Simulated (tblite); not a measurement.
# IPEA1-xTB run of C5H4OS (SMILES O=Cc1cccs1)

Aim: the energy change on altering one bond length of C5H4OS at IPEA1-xTB, from 2 runs. Input form: a Python script.

Program for the calculation: tblite 0.8.0.

21 further runs of the same task are left out: 21 set aside as unsound or not needed.

### Step 1. The structure to begin with

C5H4OS has 11 atoms, charge 0, and is taken as a singlet. SMILES: `O=Cc1cccs1`. The shape is that of a PBE0-D4/def2-TZVP optimisation. This is one conformer, not always the lowest.

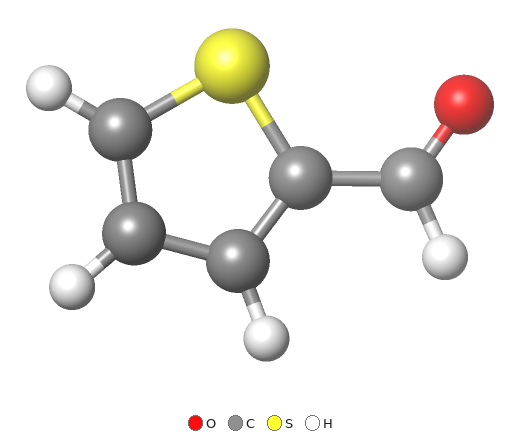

The structure, seen from a chosen angle (oxygen red, carbon grey, sulfur yellow, hydrogen white).

### Step 2. Energy and forces at IPEA1-xTB

File script.py:

```python
"""IPEA1-xTB energy and gradient"""
import json
import numpy as np
from tblite.interface import Calculator

symbols = ["O", "C", "C", "C", "C", "C", "S", "H", "H", "H", "H"]
numbers = np.array([8, 6, 6, 6, 6, 6, 16, 1, 1, 1, 1])
positions = np.array([  # bohr
    [0.851133, -5.633652, 1.178244],
    [0.661971, -3.502229, 1.966638],
    [0.216563, -1.283124, 0.417252],
    [-0.010582, 1.170307, 1.238338],
    [-0.436338, 2.882021, -0.750977],
    [-0.524210, 1.688848, -3.045105],
    [-0.094675, -1.482301, -2.803031],
    [0.823543, -3.081198, 4.015668],
    [0.128501, 1.693762, 3.211779],
    [-0.668396, 4.898737, -0.514572],
    [-0.824110, 2.541115, -4.875304],
])

tb = Calculator("IPEA1-xTB", numbers, positions, charge=0, uhf=0)
tb.set("accuracy", 0.1)
tb.add("spin-polarization", 1.0)
result = tb.singlepoint()

print(f"E(total): {result.get('energy') * 627.5095:.8f} kcal/mol")
eps = np.atleast_2d(result.get("orbital-energies")) * 27.211386
occ = np.atleast_2d(result.get("orbital-occupations"))
filled = occ.sum(axis=0) if eps.shape[0] == 1 else occ[0]
homo = np.nonzero(filled > 0.5)[0].max()
print("  MO   occupation   energy/eV")
for i in range(max(0, homo - 4), min(eps.shape[1], homo + 5)):
    print(f"{i + 1:4d} {filled[i]:10.4f} {eps[0, i]:12.4f}")
mu = result.get("dipole") * 2.541746
print(f"dipole: {np.linalg.norm(mu):.4f} D, components " + " ".join(f"{c:.4f}" for c in mu))
q = result.get("charges")
g = result.get("gradient")
print("atom     charge      dE/dx        dE/dy        dE/dz   (Eh/bohr)")
for i, s in enumerate(symbols):
    print(f"{s:<2}{i + 1:<3} {q[i]:9.4f} {g[i, 0]:12.7f} {g[i, 1]:12.7f} {g[i, 2]:12.7f}")
print(f"gradient norm {np.linalg.norm(g):.6f} Eh/bohr")
out = {k: np.asarray(result.get(k)).tolist() for k in ("energy", "gradient", "charges", "dipole", "orbital-energies", "orbital-occupations")}
out.update(symbols=symbols, positions=(positions * 0.529177210903).tolist())
json.dump(out, open("results.json", "w"))
```

The run is started by

```sh
python script.py
```

The program printed:

```text
------------------------------------------------------------
  cycle        total energy    energy error   density error
------------------------------------------------------------
      1     -22.48831209390  -2.2841267E+01   3.8291873E-01
      2     -22.57073813497  -8.2426041E-02   2.5378984E-01
      3     -22.47230377018   9.8434365E-02   1.6724734E-01
      4     -22.70081524132  -2.2851147E-01   2.9983653E-02
      5     -22.71312110827  -1.2305867E-02   7.5564170E-03
      6     -22.71373872973  -6.1762146E-04   2.0233143E-03
      7     -22.71376388292  -2.5153188E-05   9.0364354E-04
      8     -22.71376514149  -1.2585725E-06   5.6675542E-04
      9     -22.71376713641  -1.9949175E-06   2.6234814E-04
     10     -22.71376750996  -3.7354920E-07   4.3113691E-05
     11     -22.71376753641  -2.6454629E-08   1.4746048E-05
     12     -22.71376753864  -2.2331328E-09   2.0288567E-06
     13     -22.71376753871  -6.3639760E-11   6.3860551E-07
------------------------------------------------------------

 total:                                   0.054 sec
E(total): -14253.10491133 kcal/mol
  MO   occupation   energy/eV
  14     1.0000     -14.1330
  15     1.0000     -13.6463
  16     1.0000     -11.9556
  17     1.0000     -11.5783
  18     1.0000     -11.5736
  19     0.0000      -7.8363
  20     0.0000      -6.0345
  21     0.0000      -5.7053
  22     0.0000      -5.5042
dipole: 4.9503 D, components -0.5799 4.8979 0.4240
atom     charge      dE/dx        dE/dy        dE/dz   (Eh/bohr)
O 1     -0.3060   -0.0002737    0.0027852    0.0007257
C 2      0.1432    0.0017881   -0.0064394    0.0093822
C 3      0.0065   -0.0036804    0.0042643   -0.0300856
C 4     -0.0237   -0.0000221    0.0031927    0.0038331
C 5     -0.0367   -0.0001430    0.0071838    0.0071862
C 6     -0.0046    0.0033585   -0.0236550    0.0034210
S 7      0.0034   -0.0007382    0.0077905    0.0024324
H 8      0.0458    0.0007594   -0.0021527    0.0045085
H 9      0.0575    0.0004963   -0.0005597    0.0041819
H 10     0.0502   -0.0004290    0.0030035   -0.0005189
H 11     0.0645   -0.0011160    0.0045869   -0.0050665
gradient norm 0.044236 Eh/bohr
```

Wall time 0.46 s (1 thread of Intel Xeon at 2.50GHz (Skylake/Cascade Lake), shared host).

### Step 3. The distorted shape, same level

File script.py:

```python
# IPEA1-xTB energy and gradient
import json
import numpy as np
from tblite.interface import Calculator

symbols = ["O", "C", "C", "C", "C", "C", "S", "H", "H", "H", "H"]
numbers = np.array([8, 6, 6, 6, 6, 6, 16, 1, 1, 1, 1])
positions = np.array([  # bohr
    [0.802665, -5.759951, 0.563582],
    [0.613503, -3.628529, 1.351976],
    [0.168095, -1.409424, -0.197410],
    [-0.059050, 1.044008, 0.623676],
    [-0.484805, 2.755721, -1.365639],
    [-0.572678, 1.562548, -3.659766],
    [-0.143143, -1.608601, -3.417693],
    [0.823543, -3.081198, 4.015668],
    [0.080034, 1.567462, 2.597117],
    [-0.716864, 4.772437, -1.129234],
    [-0.872577, 2.414815, -5.489966],
])

calculator = Calculator("IPEA1-xTB", numbers, positions, charge=0, uhf=0)
calculator.set("verbosity", 0)
calculator.set("accuracy", 0.1)
calculator.add("spin-polarization", 1.0)
result = calculator.singlepoint()

print(f"E(total): {result.get('energy') * 627.5095:.8f} kcal/mol")
eps = np.atleast_2d(result.get("orbital-energies")) * 27.211386
occ = np.atleast_2d(result.get("orbital-occupations"))
filled = occ.sum(axis=0) if eps.shape[0] == 1 else occ[0]
homo = np.nonzero(filled > 0.5)[0].max()
print(f"HOMO {eps[0, homo]:.4f} eV")
if homo + 1 < eps.shape[1]:
    print(f"LUMO {eps[0, homo + 1]:.4f} eV, gap {eps[0, homo + 1] - eps[0, homo]:.4f} eV")
mu = result.get("dipole") * 2.541746
print(f"|mu|: {np.linalg.norm(mu):.4f} D, components " + " ".join(f"{c:.4f}" for c in mu))
q = result.get("charges")
g = result.get("gradient")
print("atom     charge      dE/dx        dE/dy        dE/dz   (Eh/bohr)")
for i, s in enumerate(symbols):
    print(f"{s:<2}{i + 1:<3} {q[i]:9.4f} {g[i, 0]:12.7f} {g[i, 1]:12.7f} {g[i, 2]:12.7f}")
print(f"gradient norm {np.linalg.norm(g):.6f} Eh/bohr")
out = {k: np.asarray(result.get(k)).tolist() for k in ("energy", "gradient", "charges", "dipole", "orbital-energies", "orbital-occupations")}
out.update(symbols=symbols, positions=(positions * 0.529177210903).tolist())
json.dump(out, open("results.json", "w"))
```

The run is started by

```sh
python script.py
```

The program printed:

```text
E(total): -14223.93330890 kcal/mol
HOMO -11.6467 eV
LUMO -7.9213 eV, gap 3.7254 eV
|mu|: 4.8819 D, components -0.6601 4.8171 -0.4389
atom     charge      dE/dx        dE/dy        dE/dz   (Eh/bohr)
O 1     -0.2822    0.0010397   -0.0282209   -0.0244425
C 2      0.1518   -0.0047377   -0.0032131   -0.0488025
C 3      0.0096   -0.0057970    0.0070440   -0.0468787
C 4     -0.0214    0.0000317    0.0027012    0.0037467
C 5     -0.0354   -0.0002397    0.0076240    0.0067939
C 6     -0.0030    0.0032476   -0.0234110    0.0026591
S 7      0.0090   -0.0009213    0.0094110    0.0026612
H 8      0.0000    0.0084639    0.0204491    0.1053203
H 9      0.0532    0.0004925   -0.0003076    0.0044561
H 10     0.0519   -0.0004373    0.0030935   -0.0004876
H 11     0.0667   -0.0011425    0.0048299   -0.0050259
gradient norm 0.136163 Eh/bohr
```

Run time: 0.37 s. Hardware: 1 thread of Intel Xeon at 2.50GHz (Skylake/Cascade Lake), shared host.

### Step 4. Results

At IPEA1-xTB:

```
                                                         quantity         value
                                        first shape: total energy  -22.71377 Eh
                                       first shape: dipole moment        4.95 D
                                         first shape: HOMO energy     -11.57 eV
                                         first shape: LUMO energy      -7.84 eV
                                       first shape: HOMO–LUMO gap       3.74 eV
                            first shape: largest force on an atom    1.574 eV/Å
                                    distorted shape: total energy  -22.66728 Eh
                                   distorted shape: dipole moment        4.88 D
                                     distorted shape: HOMO energy     -11.65 eV
                                     distorted shape: LUMO energy      -7.92 eV
                                   distorted shape: HOMO–LUMO gap       3.73 eV
                        distorted shape: largest force on an atom    5.534 eV/Å
energy change with the C2–H8 bond stretched from 1.110 to 1.443 Å      1.265 eV
```

**Reading.** With the C2–H8 bond stretched from 1.110 to 1.443 Å the energy rises by 1.27 eV (29 kcal/mol). The first shape isn't relaxed at this level, so the change isn't measured from a minimum. The largest force (first shape) is 1.57 eV/Å: the shape isn't a stationary point for this species at this level. Mulliken charges (first shape) run from -0.31 on O1 to +0.14 on C2. Mulliken charges (distorted shape) run from -0.28 on O1 to +0.15 on C2.
